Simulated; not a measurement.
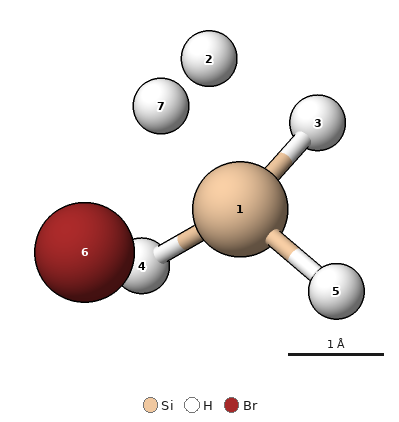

*The structure as given in the input (ball-and-stick view, seen at a tilt; atoms are numbered from 1 in the order of the input).*

Bond lengths as drawn: H–Si 1.49 to 1.52 Å.

## Molecular dynamics of SiH5Br (part 1 of 3)

- system: SiH5Br
- method: RKS PBE/def2-SVP

It belongs to a series of runs on one base structure; here: dynamics from the highest image of the converged band. Figures and captions count atoms from 1; the log counts them from 0 in places.

### The input
```yaml
crystal:
  periodic: [false, false, false]
  atoms:
    - { symbol: Si, position_ang: [-0.216577, 0.0, -0.045976] }
    - { symbol: H, position_ang: [0.096111, 0.0, 1.689443] }
    - { symbol: H, position_ang: [1.301792, 0.0, -0.001591] }
    - { symbol: H, position_ang: [-0.578199, 1.300679, -0.687446] }
    - { symbol: H, position_ang: [-0.578199, -1.300679, -0.687446] }
    - { symbol: Br, position_ang: [-2.62063, 0.0, 1.104588] }
    - { symbol: H, position_ang: [-0.816797, 0.0, 1.722427] }
basis:
  gaussian: { orbitals: def2-SVP }
hamiltonian:
  xc: pbe
md:
  timestep: 0.5
  n_steps: 200
  ensemble: nve
  temperature: 300.0
  initial_velocities: maxwell_boltzmann
  seed: 10205
```

Command:
```bash
dft run input.yaml --threads 1 --pin off --max-ram 2048MiB --backend cpu --events-out ev --progress --plain --runs-dir out
```

### Output
```
Engine: dft, x86_64-unknown-linux-gnu
Functional definition: PBE
  parameter kappa = 0.804
  parameter beta = 0.06672455060314922
  exchange = pbe_x(kappa = kappa, mu = beta*pi^2/3)
  correlation = pbe_c(beta = beta)
831 factors; their error is unknown
mean field evaluation 1: about -77976.9314 eV, gradient 1.3e1 eV
mean field evaluation 2: about -77977.2782 eV, gradient 8.5e0 eV
mean field evaluation 4: about -77977.5218 eV, gradient 3.4e-1 eV
mean field evaluation 8: about -77977.4315 eV, gradient 2.8e-2 eV
mean field -77977.43153410 eV, -2865.6177538767 hartree, gradient 1.9e-5 eV, S^2 0.000000; 0 other end points of the search recorded, 0 dependent functions left out
the calculation of the forces begins
reference -77977.43156427 eV, -2865.6177549855 hartree; 27, 27 occupied and 48, 48 virtual orbitals, 831 factors
md step     0: t =     0.00 fs  T =   300.0 K  F+E_penalty+E_count = -77977.43153410 eV  E_kin = 0.193890 eV  conserved = -77977.23764410 eV  (25 SCF iters)
these checks for a lower state are left out or cut short: starts, cluster_reference, orbital_swaps, neighbouring_geometries, increment
831 factors; their error is unknown
mean field evaluation 16: about -77977.5192 eV, gradient 5.1e-1 eV
mean field -77977.42955266 eV, -2865.6176810601 hartree, gradient 2.5e-5 eV, S^2 0.000000; 0 other end points of the search recorded, 0 dependent functions left out
the calculation of the forces begins
reference -77977.42958279 eV, -2865.6176821673 hartree; 27, 27 occupied and 48, 48 virtual orbitals, 831 factors
md step     1: t =     0.50 fs  T =   297.0 K  F+E_penalty+E_count = -77977.42955266 eV  E_kin = 0.191919 eV  conserved = -77977.23763331 eV  (27 SCF iters)
[... from here on the SCF iterations and repeated set-up lines of each step are left out, up to the last step ...]
md step     2: t =     1.00 fs  T =   288.2 K  F+E_penalty+E_count = -77977.42382400 eV  E_kin = 0.186235 eV  conserved = -77977.23758929 eV  (27 SCF iters)
md step     3: t =     1.50 fs  T =   274.7 K  F+E_penalty+E_count = -77977.41505976 eV  E_kin = 0.177541 eV  conserved = -77977.23751830 eV  (26 SCF iters)
md step     4: t =     2.00 fs  T =   258.3 K  F+E_penalty+E_count = -77977.40439752 eV  E_kin = 0.166966 eV  conserved = -77977.23743108 eV  (26 SCF iters)
md step     5: t =     2.50 fs  T =   241.2 K  F+E_penalty+E_count = -77977.39322375 eV  E_kin = 0.155881 eV  conserved = -77977.23734309 eV  (27 SCF iters)
md step     6: t =     3.00 fs  T =   225.4 K  F+E_penalty+E_count = -77977.38293011 eV  E_kin = 0.145659 eV  conserved = -77977.23727108 eV  (27 SCF iters)
md step     7: t =     3.50 fs  T =   212.6 K  F+E_penalty+E_count = -77977.37465542 eV  E_kin = 0.137427 eV  conserved = -77977.23722834 eV  (27 SCF iters)
md step     8: t =     4.00 fs  T =   204.0 K  F+E_penalty+E_count = -77977.36907694 eV  E_kin = 0.131855 eV  conserved = -77977.23722162 eV  (27 SCF iters)
md step     9: t =     4.50 fs  T =   199.7 K  F+E_penalty+E_count = -77977.36630413 eV  E_kin = 0.129054 eV  conserved = -77977.23724966 eV  (27 SCF iters)
md step    10: t =     5.00 fs  T =   199.0 K  F+E_penalty+E_count = -77977.36590151 eV  E_kin = 0.128599 eV  conserved = -77977.23730292 eV  (27 SCF iters)
md step    11: t =     5.50 fs  T =   200.6 K  F+E_penalty+E_count = -77977.36703370 eV  E_kin = 0.129667 eV  conserved = -77977.23736659 eV  (27 SCF iters)
md step    12: t =     6.00 fs  T =   203.1 K  F+E_penalty+E_count = -77977.36868987 eV  E_kin = 0.131265 eV  conserved = -77977.23742530 eV  (27 SCF iters)
md step    13: t =     6.50 fs  T =   205.0 K  F+E_penalty+E_count = -77977.36992556 eV  E_kin = 0.132459 eV  conserved = -77977.23746606 eV  (27 SCF iters)
md step    14: t =     7.00 fs  T =   205.1 K  F+E_penalty+E_count = -77977.37006800 eV  E_kin = 0.132587 eV  conserved = -77977.23748149 eV  (28 SCF iters)
md step    15: t =     7.50 fs  T =   203.3 K  F+E_penalty+E_count = -77977.36884259 eV  E_kin = 0.131374 eV  conserved = -77977.23746840 eV  (27 SCF iters)
md step    16: t =     8.00 fs  T =   199.6 K  F+E_penalty+E_count = -77977.36641597 eV  E_kin = 0.128985 eV  conserved = -77977.23743087 eV  (27 SCF iters)
md step    17: t =     8.50 fs  T =   194.9 K  F+E_penalty+E_count = -77977.36335116 eV  E_kin = 0.125977 eV  conserved = -77977.23737402 eV  (27 SCF iters)
md step    18: t =     9.00 fs  T =   190.6 K  F+E_penalty+E_count = -77977.36051516 eV  E_kin = 0.123209 eV  conserved = -77977.23730652 eV  (24 SCF iters)
md step    19: t =     9.50 fs  T =   188.3 K  F+E_penalty+E_count = -77977.35895143 eV  E_kin = 0.121714 eV  conserved = -77977.23723736 eV  (27 SCF iters)
md step    20: t =    10.00 fs  T =   189.7 K  F+E_penalty+E_count = -77977.35974793 eV  E_kin = 0.122575 eV  conserved = -77977.23717263 eV  (27 SCF iters)
md step    21: t =    10.50 fs  T =   196.2 K  F+E_penalty+E_count = -77977.36392471 eV  E_kin = 0.126806 eV  conserved = -77977.23711830 eV  (27 SCF iters)
md step    22: t =    11.00 fs  T =   209.3 K  F+E_penalty+E_count = -77977.37234135 eV  E_kin = 0.135263 eV  conserved = -77977.23707816 eV  (26 SCF iters)
md step    23: t =    11.50 fs  T =   229.9 K  F+E_penalty+E_count = -77977.38563692 eV  E_kin = 0.148582 eV  conserved = -77977.23705443 eV  (27 SCF iters)
md step    24: t =    12.00 fs  T =   258.6 K  F+E_penalty+E_count = -77977.40419872 eV  E_kin = 0.167152 eV  conserved = -77977.23704642 eV  (26 SCF iters)
md step    25: t =    12.50 fs  T =   295.7 K  F+E_penalty+E_count = -77977.42816277 eV  E_kin = 0.191110 eV  conserved = -77977.23705266 eV  (26 SCF iters)
md step    26: t =    13.00 fs  T =   341.0 K  F+E_penalty+E_count = -77977.45743780 eV  E_kin = 0.220366 eV  conserved = -77977.23707186 eV  (27 SCF iters)
md step    27: t =    13.50 fs  T =   394.0 K  F+E_penalty+E_count = -77977.49174393 eV  E_kin = 0.254643 eV  conserved = -77977.23710108 eV  (27 SCF iters)
md step    28: t =    14.00 fs  T =   454.2 K  F+E_penalty+E_count = -77977.53066308 eV  E_kin = 0.293525 eV  conserved = -77977.23713806 eV  (27 SCF iters)
md step    29: t =    14.50 fs  T =   520.7 K  F+E_penalty+E_count = -77977.57368101 eV  E_kin = 0.336499 eV  conserved = -77977.23718226 eV  (27 SCF iters)
md step    30: t =    15.00 fs  T =   592.6 K  F+E_penalty+E_count = -77977.62020500 eV  E_kin = 0.382966 eV  conserved = -77977.23723883 eV  (26 SCF iters)
md step    31: t =    15.50 fs  T =   668.7 K  F+E_penalty+E_count = -77977.66952276 eV  E_kin = 0.432207 eV  conserved = -77977.23731622 eV  (26 SCF iters)
md step    32: t =    16.00 fs  T =   747.7 K  F+E_penalty+E_count = -77977.72069066 eV  E_kin = 0.483262 eV  conserved = -77977.23742894 eV  (26 SCF iters)
md step    33: t =    16.50 fs  T =   827.4 K  F+E_penalty+E_count = -77977.77233290 eV  E_kin = 0.534734 eV  conserved = -77977.23759861 eV  (26 SCF iters)
md step    34: t =    17.00 fs  T =   904.4 K  F+E_penalty+E_count = -77977.82236267 eV  E_kin = 0.584516 eV  conserved = -77977.23784645 eV  (26 SCF iters)
md step    35: t =    17.50 fs  T =   974.1 K  F+E_penalty+E_count = -77977.86771476 eV  E_kin = 0.629533 eV  conserved = -77977.23818194 eV  (26 SCF iters)
md step    36: t =    18.00 fs  T =  1030.0 K  F+E_penalty+E_count = -77977.90428026 eV  E_kin = 0.665701 eV  conserved = -77977.23857975 eV  (25 SCF iters)
md step    37: t =    18.50 fs  T =  1065.2 K  F+E_penalty+E_count = -77977.92737296 eV  E_kin = 0.688421 eV  conserved = -77977.23895170 eV  (22 SCF iters)
md step    38: t =    19.00 fs  T =  1073.8 K  F+E_penalty+E_count = -77977.93310383 eV  E_kin = 0.693971 eV  conserved = -77977.23913292 eV  (25 SCF iters)
md step    39: t =    19.50 fs  T =  1055.0 K  F+E_penalty+E_count = -77977.92078249 eV  E_kin = 0.681856 eV  conserved = -77977.23892690 eV  (25 SCF iters)
md step    40: t =    20.00 fs  T =  1017.1 K  F+E_penalty+E_count = -77977.89561447 eV  E_kin = 0.657381 eV  conserved = -77977.23823351 eV  (25 SCF iters)
md step    41: t =    20.50 fs  T =   978.8 K  F+E_penalty+E_count = -77977.86979057 eV  E_kin = 0.632573 eV  conserved = -77977.23721766 eV  (25 SCF iters)
md step    42: t =    21.00 fs  T =   964.5 K  F+E_penalty+E_count = -77977.85967252 eV  E_kin = 0.623327 eV  conserved = -77977.23634574 eV  (25 SCF iters)
md step    43: t =    21.50 fs  T =   994.4 K  F+E_penalty+E_count = -77977.87878937 eV  E_kin = 0.642653 eV  conserved = -77977.23613644 eV  (25 SCF iters)
md step    44: t =    22.00 fs  T =  1073.1 K  F+E_penalty+E_count = -77977.93033693 eV  E_kin = 0.693575 eV  conserved = -77977.23676182 eV  (25 SCF iters)
md step    45: t =    22.50 fs  T =  1186.6 K  F+E_penalty+E_count = -77978.00477600 eV  E_kin = 0.766884 eV  conserved = -77977.23789231 eV  (25 SCF iters)
md step    46: t =    23.00 fs  T =  1308.4 K  F+E_penalty+E_count = -77978.08462186 eV  E_kin = 0.845651 eV  conserved = -77977.23897095 eV  (25 SCF iters)
md step    47: t =    23.50 fs  T =  1412.8 K  F+E_penalty+E_count = -77978.15267576 eV  E_kin = 0.913081 eV  conserved = -77977.23959501 eV  (25 SCF iters)
md step    48: t =    24.00 fs  T =  1483.1 K  F+E_penalty+E_count = -77978.19818473 eV  E_kin = 0.958499 eV  conserved = -77977.23968600 eV  (25 SCF iters)
md step    49: t =    24.50 fs  T =  1514.8 K  F+E_penalty+E_count = -77978.21840778 eV  E_kin = 0.979020 eV  conserved = -77977.23938793 eV  (25 SCF iters)
md step    50: t =    25.00 fs  T =  1513.0 K  F+E_penalty+E_count = -77978.21676431 eV  E_kin = 0.977861 eV  conserved = -77977.23890336 eV  (25 SCF iters)
md step    51: t =    25.50 fs  T =  1487.7 K  F+E_penalty+E_count = -77978.19989169 eV  E_kin = 0.961499 eV  conserved = -77977.23839291 eV  (26 SCF iters)
md step    52: t =    26.00 fs  T =  1450.2 K  F+E_penalty+E_count = -77978.17518770 eV  E_kin = 0.937243 eV  conserved = -77977.23794515 eV  (25 SCF iters)
md step    53: t =    26.50 fs  T =  1410.7 K  F+E_penalty+E_count = -77978.14935435 eV  E_kin = 0.911762 eV  conserved = -77977.23759240 eV  (25 SCF iters)
md step    54: t =    27.00 fs  T =  1377.8 K  F+E_penalty+E_count = -77978.12779336 eV  E_kin = 0.890459 eV  conserved = -77977.23733461 eV  (26 SCF iters)
md step    55: t =    27.50 fs  T =  1357.5 K  F+E_penalty+E_count = -77978.11451498 eV  E_kin = 0.877356 eV  conserved = -77977.23715856 eV  (23 SCF iters)
md step    56: t =    28.00 fs  T =  1354.2 K  F+E_penalty+E_count = -77978.11226948 eV  E_kin = 0.875218 eV  conserved = -77977.23705121 eV  (26 SCF iters)
md step    57: t =    28.50 fs  T =  1370.4 K  F+E_penalty+E_count = -77978.12271071 eV  E_kin = 0.885706 eV  conserved = -77977.23700499 eV  (26 SCF iters)
md step    58: t =    29.00 fs  T =  1407.2 K  F+E_penalty+E_count = -77978.14649707 eV  E_kin = 0.909476 eV  conserved = -77977.23702105 eV  (27 SCF iters)
md step    59: t =    29.50 fs  T =  1464.0 K  F+E_penalty+E_count = -77978.18328083 eV  E_kin = 0.946172 eV  conserved = -77977.23710835 eV  (26 SCF iters)
md step    60: t =    30.00 fs  T =  1538.4 K  F+E_penalty+E_count = -77978.23157868 eV  E_kin = 0.994294 eV  conserved = -77977.23728498 eV  (25 SCF iters)
md step    61: t =    30.50 fs  T =  1626.1 K  F+E_penalty+E_count = -77978.28853084 eV  E_kin = 1.050955 eV  conserved = -77977.23757541 eV  (25 SCF iters)
md step    62: t =    31.00 fs  T =  1720.0 K  F+E_penalty+E_count = -77978.34960394 eV  E_kin = 1.111606 eV  conserved = -77977.23799789 eV  (25 SCF iters)
md step    63: t =    31.50 fs  T =  1810.1 K  F+E_penalty+E_count = -77978.40840214 eV  E_kin = 1.169857 eV  conserved = -77977.23854558 eV  (25 SCF iters)
md step    64: t =    32.00 fs  T =  1884.2 K  F+E_penalty+E_count = -77978.45689638 eV  E_kin = 1.217742 eV  conserved = -77977.23915431 eV  (25 SCF iters)
md step    65: t =    32.50 fs  T =  1929.2 K  F+E_penalty+E_count = -77978.48652491 eV  E_kin = 1.246850 eV  conserved = -77977.23967503 eV  (25 SCF iters)
md step    66: t =    33.00 fs  T =  1935.1 K  F+E_penalty+E_count = -77978.49054779 eV  E_kin = 1.250676 eV  conserved = -77977.23987165 eV  (26 SCF iters)
md step    67: t =    33.50 fs  T =  1900.2 K  F+E_penalty+E_count = -77978.46759306 eV  E_kin = 1.228105 eV  conserved = -77977.23948832 eV  (25 SCF iters)
md step    68: t =    34.00 fs  T =  1836.3 K  F+E_penalty+E_count = -77978.42522412 eV  E_kin = 1.186789 eV  conserved = -77977.23843473 eV  (25 SCF iters)
md step    69: t =    34.50 fs  T =  1769.7 K  F+E_penalty+E_count = -77978.38078488 eV  E_kin = 1.143776 eV  conserved = -77977.23700908 eV  (25 SCF iters)
md step    70: t =    35.00 fs  T =  1733.9 K  F+E_penalty+E_count = -77978.35650698 eV  E_kin = 1.120606 eV  conserved = -77977.23590097 eV  (24 SCF iters)
md step    71: t =    35.50 fs  T =  1753.7 K  F+E_penalty+E_count = -77978.36920105 eV  E_kin = 1.133417 eV  conserved = -77977.23578395 eV  (24 SCF iters)
md step    72: t =    36.00 fs  T =  1831.6 K  F+E_penalty+E_count = -77978.42053354 eV  E_kin = 1.183772 eV  conserved = -77977.23676170 eV  (24 SCF iters)
md step    73: t =    36.50 fs  T =  1945.4 K  F+E_penalty+E_count = -77978.49555691 eV  E_kin = 1.257289 eV  conserved = -77977.23826829 eV  (24 SCF iters)
md step    74: t =    37.00 fs  T =  2059.9 K  F+E_penalty+E_count = -77978.57086831 eV  E_kin = 1.331325 eV  conserved = -77977.23954298 eV  (22 SCF iters)
md step    75: t =    37.50 fs  T =  2144.1 K  F+E_penalty+E_count = -77978.62587265 eV  E_kin = 1.385735 eV  conserved = -77977.24013790 eV  (25 SCF iters)
md step    76: t =    38.00 fs  T =  2181.3 K  F+E_penalty+E_count = -77978.64981141 eV  E_kin = 1.409767 eV  conserved = -77977.24004423 eV  (25 SCF iters)
md step    77: t =    38.50 fs  T =  2170.7 K  F+E_penalty+E_count = -77978.64243311 eV  E_kin = 1.402930 eV  conserved = -77977.23950301 eV  (25 SCF iters)
md step    78: t =    39.00 fs  T =  2122.7 K  F+E_penalty+E_count = -77978.61071502 eV  E_kin = 1.371922 eV  conserved = -77977.23879303 eV  (25 SCF iters)
md step    79: t =    39.50 fs  T =  2052.7 K  F+E_penalty+E_count = -77978.56475521 eV  E_kin = 1.326640 eV  conserved = -77977.23811478 eV  (25 SCF iters)
md step    80: t =    40.00 fs  T =  1976.0 K  F+E_penalty+E_count = -77978.51463929 eV  E_kin = 1.277068 eV  conserved = -77977.23757153 eV  (25 SCF iters)
md step    81: t =    40.50 fs  T =  1905.5 K  F+E_penalty+E_count = -77978.46870695 eV  E_kin = 1.231514 eV  conserved = -77977.23719283 eV  (25 SCF iters)
md step    82: t =    41.00 fs  T =  1850.5 K  F+E_penalty+E_count = -77978.43294514 eV  E_kin = 1.195979 eV  conserved = -77977.23696596 eV  (26 SCF iters)
md step    83: t =    41.50 fs  T =  1816.8 K  F+E_penalty+E_count = -77978.41106046 eV  E_kin = 1.174198 eV  conserved = -77977.23686197 eV  (26 SCF iters)
md step    84: t =    42.00 fs  T =  1807.2 K  F+E_penalty+E_count = -77978.40483622 eV  E_kin = 1.167982 eV  conserved = -77977.23685425 eV  (26 SCF iters)
md step    85: t =    42.50 fs  T =  1822.0 K  F+E_penalty+E_count = -77978.41449151 eV  E_kin = 1.177563 eV  conserved = -77977.23692867 eV  (26 SCF iters)
md step    86: t =    43.00 fs  T =  1859.5 K  F+E_penalty+E_count = -77978.43888365 eV  E_kin = 1.201797 eV  conserved = -77977.23708712 eV  (26 SCF iters)
md step    87: t =    43.50 fs  T =  1915.8 K  F+E_penalty+E_count = -77978.47550260 eV  E_kin = 1.238161 eV  conserved = -77977.23734175 eV  (26 SCF iters)
md step    88: t =    44.00 fs  T =  1984.5 K  F+E_penalty+E_count = -77978.52031170 eV  E_kin = 1.282601 eV  conserved = -77977.23771065 eV  (26 SCF iters)
md step    89: t =    44.50 fs  T =  2056.9 K  F+E_penalty+E_count = -77978.56755122 eV  E_kin = 1.329349 eV  conserved = -77977.23820214 eV  (27 SCF iters)
md step    90: t =    45.00 fs  T =  2121.2 K  F+E_penalty+E_count = -77978.60973662 eV  E_kin = 1.370947 eV  conserved = -77977.23878953 eV  (27 SCF iters)
md step    91: t =    45.50 fs  T =  2164.4 K  F+E_penalty+E_count = -77978.63820454 eV  E_kin = 1.398821 eV  conserved = -77977.23938384 eV  (26 SCF iters)
md step    92: t =    46.00 fs  T =  2173.6 K  F+E_penalty+E_count = -77978.64462242 eV  E_kin = 1.404816 eV  conserved = -77977.23980653 eV  (22 SCF iters)
md step    93: t =    46.50 fs  T =  2141.4 K  F+E_penalty+E_count = -77978.62377445 eV  E_kin = 1.383969 eV  conserved = -77977.23980585 eV  (25 SCF iters)
md step    94: t =    47.00 fs  T =  2070.4 K  F+E_penalty+E_count = -77978.57726612 eV  E_kin = 1.338104 eV  conserved = -77977.23916262 eV  (25 SCF iters)
md step    95: t =    47.50 fs  T =  1978.3 K  F+E_penalty+E_count = -77978.51645729 eV  E_kin = 1.278558 eV  conserved = -77977.23789937 eV  (25 SCF iters)
md step    96: t =    48.00 fs  T =  1895.6 K  F+E_penalty+E_count = -77978.46160808 eV  E_kin = 1.225150 eV  conserved = -77977.23645785 eV  (24 SCF iters)
md step    97: t =    48.50 fs  T =  1855.8 K  F+E_penalty+E_count = -77978.43495427 eV  E_kin = 1.199377 eV  conserved = -77977.23557728 eV  (24 SCF iters)
md step    98: t =    49.00 fs  T =  1878.4 K  F+E_penalty+E_count = -77978.44980669 eV  E_kin = 1.214011 eV  conserved = -77977.23579565 eV  (24 SCF iters)
md step    99: t =    49.50 fs  T =  1958.6 K  F+E_penalty+E_count = -77978.50281888 eV  E_kin = 1.265824 eV  conserved = -77977.23699478 eV  (24 SCF iters)
md step   100: t =    50.00 fs  T =  2069.0 K  F+E_penalty+E_count = -77978.57568425 eV  E_kin = 1.337180 eV  conserved = -77977.23850410 eV  (24 SCF iters)
md step   101: t =    50.50 fs  T =  2174.2 K  F+E_penalty+E_count = -77978.64484503 eV  E_kin = 1.405206 eV  conserved = -77977.23963947 eV  (24 SCF iters)
md step   102: t =    51.00 fs  T =  2246.1 K  F+E_penalty+E_count = -77978.69174320 eV  E_kin = 1.451648 eV  conserved = -77977.24009567 eV  (25 SCF iters)
md step   103: t =    51.50 fs  T =  2271.2 K  F+E_penalty+E_count = -77978.70781532 eV  E_kin = 1.467871 eV  conserved = -77977.23994456 eV  (25 SCF iters)
md step   104: t =    52.00 fs  T =  2250.5 K  F+E_penalty+E_count = -77978.69391027 eV  E_kin = 1.454487 eV  conserved = -77977.23942372 eV  (25 SCF iters)
md step   105: t =    52.50 fs  T =  2194.4 K  F+E_penalty+E_count = -77978.65698778 eV  E_kin = 1.418229 eV  conserved = -77977.23875911 eV  (25 SCF iters)
md step   106: t =    53.00 fs  T =  2117.6 K  F+E_penalty+E_count = -77978.60671156 eV  E_kin = 1.368611 eV  conserved = -77977.23810074 eV  (25 SCF iters)
md step   107: t =    53.50 fs  T =  2035.5 K  F+E_penalty+E_count = -77978.55304510 eV  E_kin = 1.315516 eV  conserved = -77977.23752906 eV  (26 SCF iters)
md step   108: t =    54.00 fs  T =  1961.6 K  F+E_penalty+E_count = -77978.50485983 eV  E_kin = 1.267778 eV  conserved = -77977.23708230 eV  (26 SCF iters)
```

The PBE/def2-SVP dynamics run behind this (7 atoms in its input) took 3.6 min on one thread of Intel Xeon Platinum 8488C (Sapphire Rapids), with a peak memory of 0.14 GiB. The host was shared, so the time is rough. The program was a development build.
